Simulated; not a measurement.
# How bonds meet in 71SiO₂–10B₂O₃–10MgO–10Na₂O (mol %) glass

A 71SiO₂–10B₂O₃–10MgO–10Na₂O (mol %) glass at 2.47 g/cm³. 127 atoms were melted at 3000 K with Guillot and Sator's pair potential (2007) with the boron terms of Wang and co-workers (2018) and cooled to 300 K at 20 K/ps; the structure is a snapshot at 300 K.

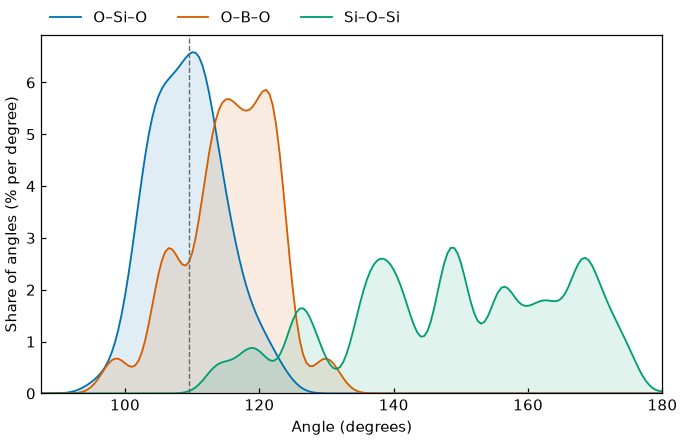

The O–Si–O angles average 109.3° with a standard deviation of 5.4°; every Si atom has four neighbours, and a regular tetrahedron has 109.5° (dashed). The O–B–O angles average 115.6° with a standard deviation of 6.7°; 6 of the 8 B atoms have three neighbours and 2 four, counted to 2.1 Å. The Si–O–Si angles average 148.6° with a standard deviation of 16.4°. The curves are smoothed by 2°.

Unless a measurement is named, the values are calculated.

Cost of the run (SCF and DOS, PBE, Na8Mg4Si29B8O78, 127 atoms, k-mesh 1×1×1, cutoff 420 eV): 41 s of wall time on 4 threads of Arm Neoverse V1, shared host.
